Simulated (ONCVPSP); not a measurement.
**Pseudopotential generation for S**

- system: sulfur (S, Z = 16), core [Ne], reference valence 3s1 3p5, valence charge 6.
- method: ONCV potential, PBEsol, scalar-relativistic, made with ONCVPSP 4.0.1

### Key numbers

- outcome: generated, with a ghost state
- cutoffs needed: 14 Ha and 166 Ha (the cutoffs at which the residual kinetic energy of the hardest occupied pseudo-wave falls to 1 and 0.1 mHa per electron)
- ghost test: GHOST(-) flagged for s at -167.9 eV, p at -142.2 eV; no localised positive-energy state flagged (flags above 300 eV left out)
- largest excitation error: +31 meV (all-electron minus pseudo) for 3s2 3p1, out of 4 test configurations
- rms error of d²Exc/dni dnj: 2.06 mHa without and 1.13 mHa with the model core
- range over which the phases arctan(r R′/R) at the test radius agree within 0.05 rad (a looser test near the poles than one of phase shifts): s: over the whole range computed; p: over the whole range computed; d: not judged, local potential alone; f: not judged, local potential alone
- hardware: 1 CPU thread, shared host
- wall time: 2.8 s

### Notes

The potential has a bound ghost state, so it can't be used as it stands.

### Input file
```
# ATOM AND REFERENCE CONFIGURATION
# atsym  z   nc   nv     iexc    psfile
  S 16.00    3    2  -116133      upf
#
#   n    l    f
    1    0    2.00
    2    0    2.00
    2    1    6.00
    3    0    1.00
    3    1    5.00
#
# PSEUDOPOTENTIAL AND OPTIMIZATION
# lmax
    1
#
#   l,   rc,      ep,       ncon, nbas, qcut
    0    1.25    0.00    5   10    6.10
    1    1.35    0.00    5    8    6.70
#
# LOCAL POTENTIAL
# lloc, lpopt,  rc(5),   dvloc0
    4    5    0.90    1.00
#
# VANDERBILT-KLEINMAN-BYLANDER PROJECTORs
# l, nproj, debl
    0    2    3.30
    1    3    1.70
#
# MODEL CORE CHARGE
# icmod, fcfact, rcfact
    3    3.00    1.10
#
# LOG DERIVATIVE ANALYSIS
# epsh1, epsh2, depsh
   -2.00    5.00    0.02
#
# OUTPUT GRID
# rlmax, drl
    6.00    0.01
#
# TEST CONFIGURATIONS
# ncnf
    4
# nvcnf
#   n    l    f
    2
    3    0    2.00
    3    1    4.00
#
    2
    3    0    2.00
    3    1    3.00
#
    2
    3    0    2.00
    3    1    2.00
#
    2
    3    0    2.00
    3    1    1.00
#
```

Command:
```bash
oncvpsp.x < S.dat > S.out
```

### Output (extracts)
```
ONCVPSP  (Optimized Norm-Conservinng Vanderbilt PSeudopotential)
scalar-relativistic version 4.0.1

#   n    l    f        energy (Ha)
    1    0    2.00    -8.8316041E+01
    2    0    2.00    -7.8157176E+00
    2    1    6.00    -5.7967322E+00
    3    0    1.00    -6.5676117E-01
    3    1    5.00    -2.7671312E-01

Reference configufation results
  iterations    24
  all-electron total energy (Ha)   -3.98027993D+02

Begin loop to  construct optimized pseudo wave functions
and semi-local pseudopoentials for all angular momenta

   Wellstate for l =  0  n =  5
     eigenvalue =   2.6432
     asymptotic potential =   3.1432
     half-point radius =  3.1441

Calculating optimized projector #   1

 for l=   0

    Fraction of norm inside rc  0.260137
    Optimizing pswf for qcut=   6.11 a_B^-1,  ecut=  18.67 Ha
    Residual kinetic energy error=  7.57D-04 Ha

    Energy error per electron        Cutoff
         Ha          eV             Ha
         0.01000     0.27211        8.95
         0.00100     0.02721       14.06
         0.00010     0.00272      166.35
         0.00001     0.00027      195.49

Calculating optimized projector #   2

 for l=   0

    Fraction of norm inside rc  0.082820
    Optimizing pswf for qcut=   6.11 a_B^-1,  ecut=  18.67 Ha
    Residual kinetic energy error=  7.07D-03 Ha

    Energy error per electron        Cutoff
         Ha          eV             Ha
         0.01000     0.27211       17.34
         0.00100     0.02721       28.52
         0.00010     0.00272      210.42
         0.00001     0.00027      245.51

   Wellstate for l =  1  n =  4
     eigenvalue =   1.4233
     asymptotic potential =   1.9233
     half-point radius =  2.7934

   Wellstate for l =  1  n =  5
     eigenvalue =   3.1233
     asymptotic potential =   3.6233
     half-point radius =  3.0714

Calculating optimized projector #   1

 for l=   1

    Fraction of norm inside rc  0.218415
    Optimizing pswf for qcut=   6.70 a_B^-1,  ecut=  22.47 Ha
    Residual kinetic energy error=  6.84D-04 Ha

    Energy error per electron        Cutoff
         Ha          eV             Ha
         0.01000     0.27211        4.18
         0.00100     0.02721        9.35
         0.00010     0.00272       90.08
         0.00001     0.00027      108.37

Calculating optimized projector #   2

 for l=   1

    Fraction of norm inside rc  0.176627
    Optimizing pswf for qcut=   6.70 a_B^-1,  ecut=  22.47 Ha
    Residual kinetic energy error=  1.75D-02 Ha

    Energy error per electron        Cutoff
         Ha          eV             Ha
         0.01000     0.27211       29.95
         0.00100     0.02721      116.35
         0.00010     0.00272      139.96
         0.00001     0.00027      154.77

Calculating optimized projector #   3

 for l=   1

    Fraction of norm inside rc  0.102266
    Optimizing pswf for qcut=   6.70 a_B^-1,  ecut=  22.47 Ha
    Residual kinetic energy error=  2.14D-02 Ha

    Energy error per electron        Cutoff
         Ha          eV             Ha
         0.01000     0.27211       31.74
         0.00100     0.02721      106.16
         0.00010     0.00272      174.19
         0.00001     0.00027      194.64

Construct Vanderbilt / Kleinmman-Bylander projectors

B matrix Hermiticity error, ll=   0
   1   2   -1.9822E-04

  Orthonormal projector coefficients -1.3953E+01  5.3085E+00

B matrix Hermiticity error, ll=   1
   1   2    9.8043E-05
   1   3   -1.7806E-04
   2   3    9.8897E-05

  Orthonormal projector coefficients -7.1369E+01  1.2106E+01  2.4346E+00

Model core correction analysis
  based on d2Exc/dn_idn_j

d2excae - all-electron derivatives

   -3.651951D-02   -2.970295D-02
   -2.970452D-02   -2.724837D-02

d2excps - pseudofunction derivatives with no core correction

   -3.926349D-02   -3.166319D-02
   -3.166525D-02   -2.854505D-02

rms 2nd derivative error    2.055345E-03

rmatch, rhocmatch    0.9302    1.8489

Teter function model core charge with specified parameters

d2excps - pseudofunction derivatives with core correction

   -3.800158D-02   -3.080351D-02
   -3.080564D-02   -2.795880D-02

rms 2nd derivative error    1.131912E-03

Pseudoatom total energy   -9.698784

Diagnostic tests using Vanderbilt-Kleinman-Bylander pseudopotentials
  1 or more projectors used as specified by nproj input data

   l    rcore       rmatch      e in        delta e   norm test  slope test

   0   1.2545034   1.2925929  -0.6567612  -0.0000030   1.0000682   1.0000372
run_diag: lschvkbbe ERROR   2   1   0  60  2.64323883E+00  2.32891495E+00
   0   1.2545034   1.2925929   2.6432388  -0.3143239   0.1551654   0.2000586

   1   1.3559560   1.3971258  -0.2767131   0.0000028   1.0000331   1.0000168
   1   1.3559560   1.3971258   1.4232869   0.0000145   1.0001779   1.0001779
   1   1.3559560   1.3971258   3.1232869   0.0000040   1.0002616   1.0002616

 Testing for bound ghosts
   n   l    E NL Schr. Eq   E Basis Diag.   E Cutoff

       0                       -6.171758    282.83  WARNING - GHOST(-)
   1   0       -0.656764       -0.636768    282.83

       1                       -5.225394    213.71  WARNING - GHOST(-)
   2   1       -0.276710       -0.241607    213.71

 Testing for highly-localized positive-energy ghosts
       l    <radius>/rc     E Basis Diag.   E Cutoff

       1        0.674063       39.529465    213.71  WARNING - GHOST(+)

       1        0.465340       84.371767    213.71  WARNING - GHOST(+)

Test configuration 0

   n   l     f        eae           eps        diff
   1   0  2.0000  -88.31604146
   2   0  2.0000   -7.81571756
   2   1  6.0000   -5.79673217
   3   0  1.0000   -0.65676117   -0.65676421   -3.04D-06
   3   1  5.0000   -0.27671312   -0.27671033    2.79D-06

    Total energies and differences
      AE_ref= -3.98027993D+02  AE_tst= -3.98027993D+02  dif=  0.00D+00
      PS_ref= -9.69878390D+00  PS_tst= -9.69878390D+00  dif=  8.88D-15
      PSP excitation error= -8.88D-15

Test configuration 1

   n   l     f        eae           eps        diff
   1   0  2.0000  -88.26247830
   2   0  2.0000   -7.76298304
   2   1  6.0000   -5.74458307
   3   0  2.0000   -0.63187900   -0.63191569   -3.67D-05
   3   1  4.0000   -0.25645142   -0.25646839   -1.70D-05

    Total energies and differences
      AE_ref= -3.98027993D+02  AE_tst= -3.98405760D+02  dif= -3.78D-01
      PS_ref= -9.69878390D+00  PS_tst= -1.00765743D+01  dif= -3.78D-01
      PSP excitation error=  2.29D-05

Test configuration 2

   n   l     f        eae           eps        diff
   1   0  2.0000  -88.70235913
   2   0  2.0000   -8.19387787
   2   1  6.0000   -6.17642025
   3   0  2.0000   -1.01275304   -1.01269052    6.25D-05
   3   1  3.0000   -0.61576760   -0.61570387    6.37D-05

    Total energies and differences
      AE_ref= -3.98027993D+02  AE_tst= -3.97974570D+02  dif=  5.34D-02
      PS_ref= -9.69878390D+00  PS_tst= -9.64535730D+00  dif=  5.34D-02
      PSP excitation error= -3.69D-06

Test configuration 3

   n   l     f        eae           eps        diff
   1   0  2.0000  -89.23418351
   2   0  2.0000   -8.70741313
   2   1  6.0000   -6.69178407
   3   0  2.0000   -1.44498303   -1.44443543    5.48D-04
   3   1  2.0000   -1.02662573   -1.02610112    5.25D-04

    Total energies and differences
      AE_ref= -3.98027993D+02  AE_tst= -3.97157223D+02  dif=  8.71D-01
      PS_ref= -9.69878390D+00  PS_tst= -8.82820613D+00  dif=  8.71D-01
      PSP excitation error=  1.92D-04

Test configuration 4

   n   l     f        eae           eps        diff
   1   0  2.0000  -89.84911961
   2   0  2.0000   -9.29321392
   2   1  6.0000   -7.28043621
   3   0  2.0000   -1.91719785   -1.91545170    1.75D-03
   3   1  1.0000   -1.47860805   -1.47692020    1.69D-03

    Total energies and differences
      AE_ref= -3.98027993D+02  AE_tst= -3.95907754D+02  dif=  2.12D+00
      PS_ref= -9.69878390D+00  PS_tst= -7.57969639D+00  dif=  2.12D+00
      PSP excitation error=  1.15D-03
```

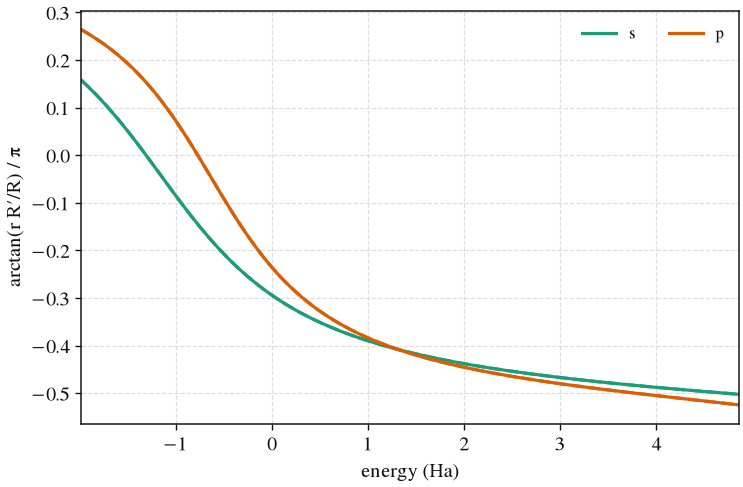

Unwrapped phase arctan(r R′/R) in units of π against energy, all-electron (solid) and pseudo (dashed); the pseudo phase is matched to the all-electron one at the reference energy. Here R(r) is the radial function. Not drawn: d: not judged; f: not judged.

- Range over which the phases agree within 0.05 rad: s: over the whole range drawn; p: over the whole range drawn.
- Poles, where the radial function vanishes at the test radius: s: all-electron at 4.7 Ha, pseudo at 4.7 Ha; p: all-electron at 3.8 Ha, pseudo at 3.8 Ha.
- Ghost states: the plot shows none: the two phases stay within 0.01 rad of each other in all channels drawn. The separate test gives: GHOST(-) flagged for s at -167.9 eV, p at -142.2 eV; no localised positive-energy state flagged (flags above 300 eV left out). The bound ghosts lie below the range of the plot.

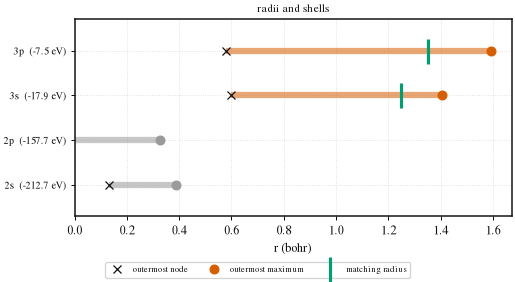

Outer shells of the all-electron reference atom: each bar runs from the outermost node (or the nucleus) to the outermost maximum of u(r); the tick is the radius chosen for the pseudo-wave. Shells without a tick have no pseudo-wave of their own. Levels, nodes and maxima are from ld1.x, scalar-relativistic.

- Radii against the shells: 3s: 1.25 bohr, between node and maximum; 3p: 1.35 bohr, between node and maximum.

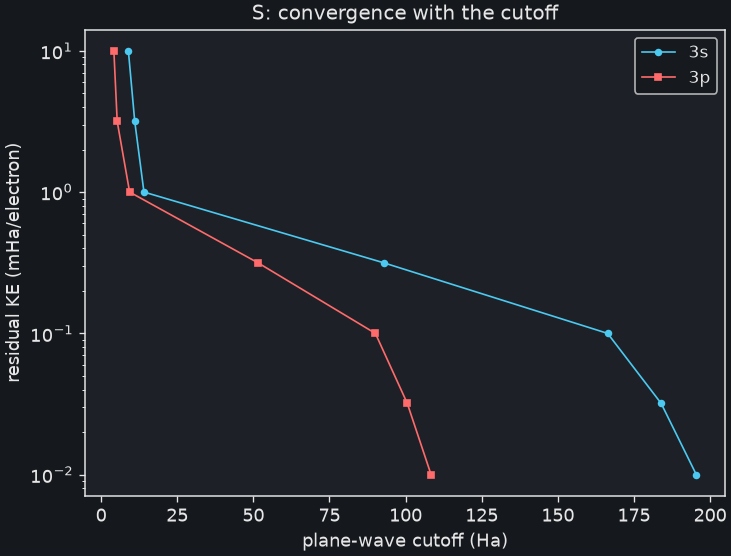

Residual kinetic energy of the pseudo-waves (the first of each channel, and further valence shells) beyond the plane-wave cutoff, as the generator prints it.

- Cutoffs for 1 mHa per electron: 3s: 14 Ha; 3p: 9.4 Ha.
- Cutoffs for the occupied states: 14 Ha for 1 mHa and 166 Ha for 0.1 mHa per electron. The first is set by 3s.
- Hardest wave at 1 mHa per electron: 3s, with rc = 1.25 bohr and qcut = 6.1 1/bohr. The optimisation minimises, but can't always remove, the kinetic energy above qcut²/2 = 18.6 Ha, and a larger rc would as a rule soften the wave at some cost in transferability. The potential isn't sound: its ghost test gives GHOST(-) flagged for s at -167.9 eV, p at -142.2 eV; no localised positive-energy state flagged (flags above 300 eV left out).

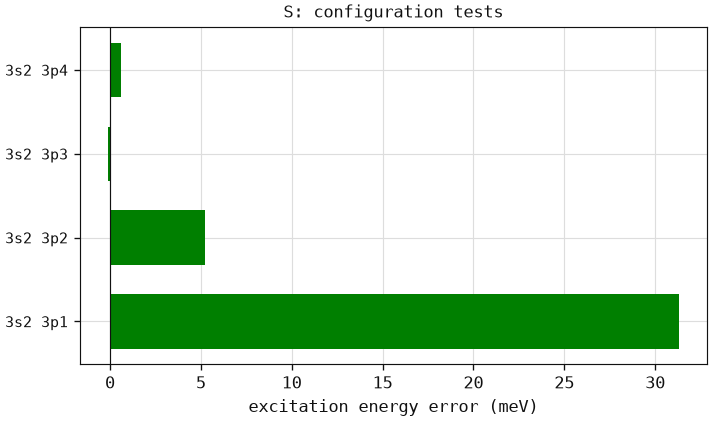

Errors, all-electron minus pseudo, of the energies of valence configurations relative to the unpolarised reference 3s1 3p5.

- Worst configuration: 3s2 3p1 (charge +3): the error is +31 meV on an all-electron energy of +57.69 eV relative to the reference, or 0.054 %.
- Configurations within 10 meV and within 50 meV: 3 and 4 of 4.

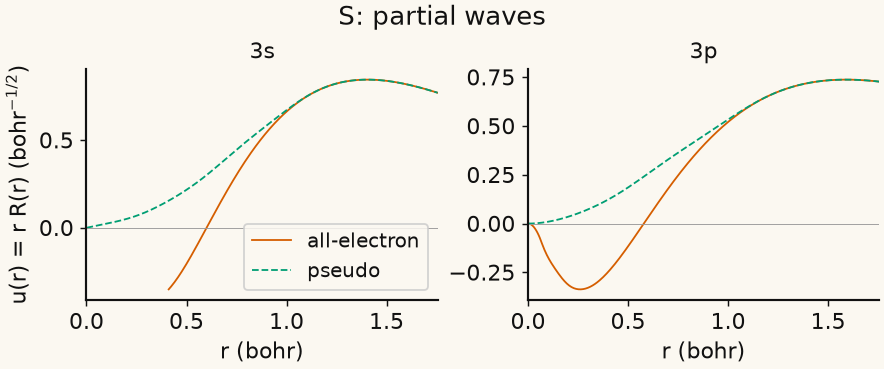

All-electron valence functions (solid) with their pseudo partners (dashed). The innermost oscillations of some all-electron curves aren't drawn. Reference configuration 3s1 3p5.

- Matching radii: 3s at 1.25 bohr; 3p at 1.35 bohr. The curves merge smoothly, so the plot gives these only roughly.
- Nodes of the pseudo-waves: 3s has no node; 3p has no node.
- Cutoffs needed: 14 Ha (loose) and 166 Ha (tight), as the cutoffs at which the residual kinetic energy of the hardest occupied pseudo-wave falls to 1 and 0.1 mHa per electron.
